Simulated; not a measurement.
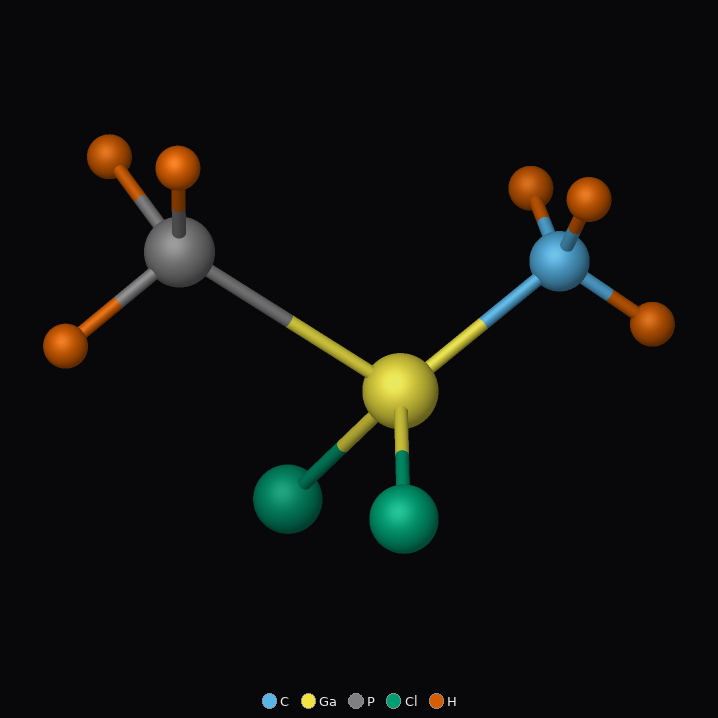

Starting geometry of the run.

Input file:

```yaml
crystal:
  periodic: [false, false, false]
  atoms:
    - {symbol: C, position_ang: [-1.679004, 0.985428, 0.307696]}
    - {symbol: Ga, position_ang: [-0.307707, 0.218953, -0.855448]}
    - {symbol: P, position_ang: [1.501075, -0.916459, 0.508456]}
    - {symbol: Cl, position_ang: [-0.744209, -1.587139, -2.002992]}
    - {symbol: Cl, position_ang: [1.109961, 1.530977, -1.873919]}
    - {symbol: H, position_ang: [-1.248239, 1.744873, 0.961525]}
    - {symbol: H, position_ang: [-2.148978, 0.208351, 0.911985]}
    - {symbol: H, position_ang: [-2.447878, 1.455706, -0.308046]}
    - {symbol: H, position_ang: [2.325283, -0.192432, 1.393556]}
    - {symbol: H, position_ang: [2.482425, -1.465656, -0.335576]}
    - {symbol: H, position_ang: [1.222772, -2.039502, 1.313464]}
basis:
  gaussian: {orbitals: def2-SVP}
hamiltonian: {xc: {name: PBE}, dispersion: d4}
md: {timestep: 1 fs, n_steps: 30, ensemble: nvt_nose_hoover, temperature: 1000, initial_velocities: maxwell_boltzmann, seed: 287}
```

It was started with:

```sh
dft run in.yaml --threads 4 --pin off --events-out ev --progress --plain --max-ram 11315MiB
```

Result (its end):

```
mean field -87807.12133270 eV, -3226.8521911722 hartree, gradient 1.6e-5 eV, S^2 0.000000; 1 other end points of the search recorded, 0 dependent functions left out
the calculation of the forces begins
reference -87807.12137393 eV, -3226.8521926875 hartree; 46, 46 occupied and 84, 84 virtual orbitals, 1458 factors
md step    30: t =    30.00 fs  T =   537.6 K  F+E_penalty+E_count = -87807.44780031 eV  E_kin = 0.625462 eV  conserved = -87806.83897284 eV  (30 SCF iters, 3 dispersion substeps)
Total energy: -87807.44784154 eV, -3226.8641901507 hartree
Atom 0 at    -1.575615     1.130584     0.578206 Å, force     1.870500    -0.188250     0.650817 eV/Å
Atom 1 at    -0.409170     0.266734    -0.828020 Å, force     0.649800     0.167805    -0.919066 eV/Å
Atom 2 at     1.468233    -1.016587     0.622120 Å, force     0.477213    -0.482371    -1.126095 eV/Å
Atom 3 at    -0.569794    -1.636795    -2.104242 Å, force    -0.125389     0.814084     0.787683 eV/Å
Atom 4 at     1.114459     1.529577    -2.042419 Å, force    -0.860514    -0.544405     0.788449 eV/Å
Atom 5 at    -1.245290     2.216049     0.649628 Å, force     0.487736    -0.981545     0.441406 eV/Å
Atom 6 at    -1.410824     0.460063     1.511978 Å, force    -0.260071     1.304781    -0.996393 eV/Å
Atom 7 at    -2.611195     1.300839     0.391478 Å, force    -1.610711    -0.581566    -0.534232 eV/Å
Atom 8 at     2.064755    -0.975539     1.915455 Å, force     0.028666     0.010580     0.204338 eV/Å
Atom 9 at     2.714280    -1.014159    -0.178140 Å, force    -0.832104     0.006758     0.534262 eV/Å
Atom 10 at     1.176919    -2.438295     0.520121 Å, force     0.174874     0.474127     0.168832 eV/Å
Dipole moment:     0.133850    -0.232820     1.068846 e Å
```

The calculation finished and met its thresholds.

The calculation behind this (11 atoms in its input) needed 53 s of wall time on 4 threads of Arm Neoverse V1. The host was shared with other jobs. The program was a development build.
